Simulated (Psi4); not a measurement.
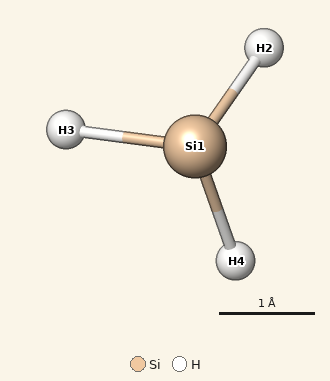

Figure 1. The structure (ball-and-stick view, seen on its broad side; atoms are numbered from 1 in the order of the input). Bond lengths as drawn: H–Si 1.55 Å.

## Single-point calculation of SiH3 (charge −2)

System: SiH3, charge −2, multiplicity 2.
Method: TPSS/cc-pVTZ, UKS (Psi4 1.11).

The geometry is that of the parent species in another charge or spin state. The geometry comes from this level: PBE0-D4/def2-TZVPD.

## Input (h3si.in)
```
memory 1600 MB

molecule m {
  -2 2
  Si     0.539700    -0.050700    -0.300900
  H      0.426600     0.622300     1.085900
  H     -0.298500    -1.283700     0.106800
  H     -0.667800     0.712200    -0.891800
  symmetry c1
}

set reference uks
set puream true
set scf_type pk
set dft_radial_points 99
set dft_spherical_points 590
set maxiter 150

e_tot, wfn = energy('tpss/cc-pVTZ', return_wfn=True)
print_variables()
```

Run on 1 thread of AMD EPYC (Zen 4), 16 GiB of memory available, shared host.

Run as:
```bash
psi4 -i h3si.in -o h3si.out -n 1
```

## Output
```
Psi4 1.11 release

   => Loading Basis Set <=

    Name: CC-PVTZ
    Role: ORBITAL
    Keyword: BASIS

         ---------------------------------------------------------
                                   SCF
                              UKS Reference
                        1 Threads,   1525 MiB Core
         ---------------------------------------------------------

  ==> Geometry <==

    Molecular point group: c1
    Full point group: C1

    Geometry (in Angstrom), charge = -2, multiplicity = 2:

       Center              X                  Y                   Z               Mass
    ------------   -----------------  -----------------  -----------------  -----------------
         SI           0.070182725548    -0.006596291928    -0.039129112688    27.976926534650
         H           -0.042917274452     0.666403708072     1.347670887312     1.007825032230
         H           -0.768017274452    -1.239596291928     0.368570887312     1.007825032230
         H           -1.137317274452     0.756303708072    -0.630029112688     1.007825032230

  Running in c1 symmetry.

  Rotational constants: A =      3.79405  B =      3.79397  C =      3.26874 [cm^-1]
  Rotational constants: A = 113742.72082  B = 113740.37914  C =  97994.45663 [MHz]
  Nuclear repulsion =   15.080983681715599

  Charge       = -2
  Multiplicity = 2
  Electrons    = 19
  Nalpha       = 10
  Nbeta        = 9

  ==> Algorithm <==

  SCF Algorithm Type is PK.
  DIIS enabled.
  MOM disabled.
  Fractional occupation disabled.
  Guess Type is SAD.
  Energy threshold   = 1.00e-06
  Density threshold  = 1.00e-06
  Integral threshold = 1.00e-12

  ==> Primary Basis <==

  Basis Set: CC-PVTZ
    Blend: CC-PVTZ
    Number of shells: 30
    Number of basis functions: 76
    Number of Cartesian functions: 84
    Spherical Harmonics?: true
    Max angular momentum: 3

  ==> DFT Potential <==

   => LibXC <=

    Version 7.1.2

   => Composite Functional: TPSS <=

    TPSS Meta-GGA XC Functional

    Deriv               =              1
    GGA                 =           TRUE
    Meta                =           TRUE

    Exchange Hybrid     =          FALSE
    MP2 Hybrid          =          FALSE

   => Exchange Functionals <=

    1.0000   XC_MGGA_X_TPSS

   => Correlation Functionals <=

    1.0000   XC_MGGA_C_TPSS

   => LibXC Density Thresholds  <==

    XC_MGGA_C_TPSS:  1.00E-15
    XC_MGGA_X_TPSS:  1.00E-15

   => Molecular Quadrature <=

    Radial Scheme          =       TREUTLER
    Pruning Scheme         =           NONE
    Nuclear Scheme         =       TREUTLER

    Blocking Scheme        =         OCTREE
    BS radius alpha        =              1
    Pruning alpha          =              1
    Radial Points          =             99
    Spherical Points       =            590
    Total Points           =         224441
    Total Blocks           =           1666
    Max Points             =            256
    Max Functions          =             76
    Weights Tolerance      =       1.00E-15

  ==> Integral Setup <==

  Using in-core PK algorithm.
   Calculation information:
      Number of atoms:                   4
      Number of AO shells:              30
      Number of primitives:             84
      Number of atomic orbitals:        84
      Number of basis functions:        76

      Integral cutoff                 1.00e-12
      Number of threads:                 1

  Performing in-core PK
  Using 8564402 doubles for integral storage.
  We computed 108345 shell quartets total.
  Whereas there are 108345 unique shell quartets.

  ==> DiskJK: Disk-Based J/K Matrices <==

    J tasked:                  Yes
    K tasked:                   No
    wK tasked:                  No
    Memory [MiB]:              254
    Schwarz Cutoff:          1E-12

  Cached 50.0% of DFT collocation blocks in 0.591 [GiB].

  Minimum eigenvalue in the overlap matrix is 3.7509493437E-03.
  Reciprocal condition number of the overlap matrix is 7.5574852258E-04.
    Using symmetric orthogonalization.

  ==> Pre-Iterations <==

  SCF Guess: Superposition of Atomic Densities via on-the-fly atomic UHF (no occupation information).

   -------------------------
    Irrep   Nso     Nmo
   -------------------------
     A         76      76
   -------------------------
    Total      76      76
   -------------------------

  ==> Iterations <==

                        Total Energy        Delta E     RMS |[F,P]|

   @UKS iter SAD:  -290.90619446759774   -2.90906e+02   0.00000e+00
   @UKS iter   1:  -290.68840734338454    2.17787e-01   7.76306e-03 DIIS/ADIIS
   @UKS iter   2:  -290.63213595465476    5.62714e-02   8.64717e-03 DIIS/ADIIS
   @UKS iter   3:  -291.00305142093504   -3.70915e-01   2.41112e-04 DIIS/ADIIS
   @UKS iter   4:  -291.00342831548545   -3.76895e-04   1.42785e-04 DIIS/ADIIS
   @UKS iter   5:  -291.00358607160530   -1.57756e-04   6.39322e-05 DIIS
   @UKS iter   6:  -291.00364723156861   -6.11600e-05   3.07557e-05 DIIS
   @UKS iter   7:  -291.00368588061798   -3.86490e-05   2.72181e-05 DIIS
   @UKS iter   8:  -291.00373363935239   -4.77587e-05   2.04056e-05 DIIS
   @UKS iter   9:  -291.00377237018569   -3.87308e-05   1.20704e-05 DIIS
   @UKS iter  10:  -291.00377535877124   -2.98859e-06   5.14612e-06 DIIS
   @UKS iter  11:  -291.00377742027035   -2.06150e-06   2.86137e-06 DIIS
   @UKS iter  12:  -291.00377757874577   -1.58475e-07   1.31074e-06 DIIS
   @UKS iter  13:  -291.00377760871038   -2.99646e-08   6.85066e-07 DIIS
  Energy and wave function converged.

  ==> Post-Iterations <==

   Electrons on quadrature grid:
      Nalpha   =    9.9999999633 ; deviation = -3.673e-08
      Nbeta    =    8.9999998355 ; deviation = -1.645e-07
      Ntotal   =   18.9999997988 ; deviation = -2.012e-07

   @Spin Contamination Metric:   6.056979710E-03
   @S^2 Expected:                7.500000000E-01
   @S^2 Observed:                7.560569797E-01
   @S   Expected:                5.000000000E-01
   @S   Observed:                5.000000000E-01

    Orbital Energies [Eh]
    ---------------------

    Alpha Occupied:

       1A    -65.213288     2A     -4.631246     3A     -3.007340
       4A     -3.005788     5A     -3.004088     6A     -0.018576
       7A      0.144212     8A      0.148500     9A      0.250741
      10A      0.391468

    Alpha Virtual:

      11A      0.408872    12A      0.421995    13A      0.556642
      14A      0.558168    15A      0.608608    16A      0.608640
      17A      0.616973    18A      0.628343    19A      0.675784
      20A      0.682856    21A      0.723546    22A      0.806358
      23A      0.910362    24A      0.912158    25A      1.108174
      26A      1.152446    27A      1.155704    28A      1.272060
      29A      1.274380    30A      1.354824    31A      1.387784
      32A      1.390425    33A      1.406436    34A      1.409960
      35A      1.419982    36A      1.471638    37A      1.665151
      38A      1.683672    39A      1.719122    40A      1.722855
      41A      1.806700    42A      1.806892    43A      1.823919
      44A      1.965184    45A      1.968709    46A      2.573554
      47A      2.799612    48A      2.804141    49A      2.848983
      50A      3.186630    51A      3.190484    52A      3.695401
      53A      3.701735    54A      3.705468    55A      3.778281
      56A      3.779131    57A      3.876168    58A      3.957796
      59A      3.988286    60A      3.991897    61A      4.032343
      62A      4.175961    63A      4.201148    64A      4.205366
      65A      4.393131    66A      4.408675    67A      4.414626
      68A      4.428381    69A      4.538109    70A      4.544877
      71A      4.635464    72A      4.678529    73A      4.684618
      74A      5.080722    75A      5.099359    76A      5.614430

    Beta Occupied:

       1A    -65.212935     2A     -4.630770     3A     -3.007195
       4A     -3.004014     5A     -3.003998     6A     -0.012739
       7A      0.148972     8A      0.160297     9A      0.262913

    Beta Virtual:

      10A      0.416410    11A      0.431308    12A      0.431848
      13A      0.562978    14A      0.568451    15A      0.609014
      16A      0.622970    17A      0.624233    18A      0.636408
      19A      0.688861    20A      0.701759    21A      0.741715
      22A      0.815108    23A      0.920882    24A      0.930775
      25A      1.115226    26A      1.156851    27A      1.166473
      28A      1.281380    29A      1.283819    30A      1.364093
      31A      1.393676    32A      1.404689    33A      1.420241
      34A      1.424023    35A      1.434347    36A      1.485356
      37A      1.671777    38A      1.700246    39A      1.732591
      40A      1.745801    41A      1.814863    42A      1.821033
      43A      1.840498    44A      1.977269    45A      1.981339
      46A      2.585791    47A      2.810558    48A      2.824172
      49A      2.870381    50A      3.198614    51A      3.211525
      52A      3.706059    53A      3.707216    54A      3.717234
      55A      3.793181    56A      3.796428    57A      3.886800
      58A      3.967027    59A      4.019646    60A      4.021881
      61A      4.065093    62A      4.211507    63A      4.235625
      64A      4.242075    65A      4.398139    66A      4.420871
      67A      4.432134    68A      4.433983    69A      4.568263
      70A      4.580062    71A      4.638078    72A      4.679689
      73A      4.685027    74A      5.090430    75A      5.103967
      76A      5.630189

    Final Occupation by Irrep:
              A
    DOCC [     9 ]
    SOCC [     1 ]
    NA   [    10 ]
    NB   [     9 ]

  @UKS Final Energy:  -291.00377760871038

   => Energetics <=

    Nuclear Repulsion Energy =             15.0809836817155993
    One-Electron Energy =                -440.6888340197936031
    Two-Electron Energy =                 156.9663945545766524
    DFT Exchange-Correlation Energy =     -22.3623218252090616
    Empirical Dispersion Energy =           0.0000000000000000
    VV10 Nonlocal Energy =                  0.0000000000000000
    Total Energy =                       -291.0037776087103794

  UHF NO Occupations:
  HONO-2 :    8  A 1.9995470
  HONO-1 :    9  A 1.9977957
  HONO-0 :   10  A 1.0000000
  LUNO+0 :   11  A 0.0022043
  LUNO+1 :   12  A 0.0004530
  LUNO+2 :   13  A 0.0003272
  LUNO+3 :   14  A 0.0000462

Computation Completed

Properties will be evaluated at   0.000000,   0.000000,   0.000000 [a0]

Properties computed using the SCF density matrix

 Multipole Moments:

 ------------------------------------------------------------------------------------
     Multipole            Electronic (a.u.)      Nuclear  (a.u.)        Total (a.u.)
 ------------------------------------------------------------------------------------

 L = 1.  Multiply by 2.5417464519 to convert [e a0] to [Debye]
 Dipole X            :          1.8286433           -1.8248965            0.0037467
 Dipole Y            :         -0.1947911            0.1715173           -0.0232738
 Dipole Z            :         -1.0650779            1.0174382           -0.0476398
 Magnitude           :                                                    0.0531532

 ------------------------------------------------------------------------------------

	total time  =         32 seconds =       0.53 minutes

  Variable Map:
  ----------------------------------------------------------------------------
  "CURRENT ENERGY"              =>    -291.003777608710
  "CURRENT REFERENCE ENERGY"    =>    -291.003777608710
  "DD SOLVATION ENERGY"         =>       0.000000000000
  "DFT FUNCTIONAL TOTAL ENERGY" =>    -291.003777608710
  "DFT TOTAL ENERGY"            =>    -291.003777608710
  "DFT VV10 ENERGY"             =>       0.000000000000
  "DFT XC ENERGY"               =>     -22.362321825209
  "GRID ELECTRONS ALPHA"        =>       9.999999963272
  "GRID ELECTRONS BETA"         =>       8.999999835510
  "GRID ELECTRONS TOTAL"        =>      18.999999798781
  "NUCLEAR REPULSION ENERGY"    =>      15.080983681716
  "ONE-ELECTRON ENERGY"         =>    -440.688834019794
  "PCM POLARIZATION ENERGY"     =>       0.000000000000
  "PE ENERGY"                   =>       0.000000000000
  "SCF ITERATION ENERGY"        =>    -291.003777608710
  "SCF ITERATIONS"              =>      13.000000000000
  "SCF TOTAL ENERGY"            =>    -291.003777608710
  "TWO-ELECTRON ENERGY"         =>     156.966394554577
  "XC GRID RADIAL POINTS"       =>      99.000000000000
  "XC GRID SPHERICAL POINTS"    =>     590.000000000000
  "XC GRID TOTAL POINTS"        =>  224441.000000000000

  Array Variable Map:
  ----------------------------------------------------------------------------
  "CURRENT DIPOLE"              =>       0.003746719026 ... -0.047639781927 1 by 3
  "SCF DIPOLE"                  =>       0.003746719026 ... -0.047639781927 1 by 3
  "SCF TOTAL ENERGIES"          =>    -290.906194467598 ... -291.003777608710 1 by 14

    Psi4 run time: 0:00:32.13
```

## Summary

```csv
quantity,value
outcome,converged
total energy,−291.003778 hartree
basis functions,76
⟨S²⟩,0.756
wall time,33 s
peak memory,1.1 GiB
```

## Remarks

The record of the run, not the program, notes: unbound anion.
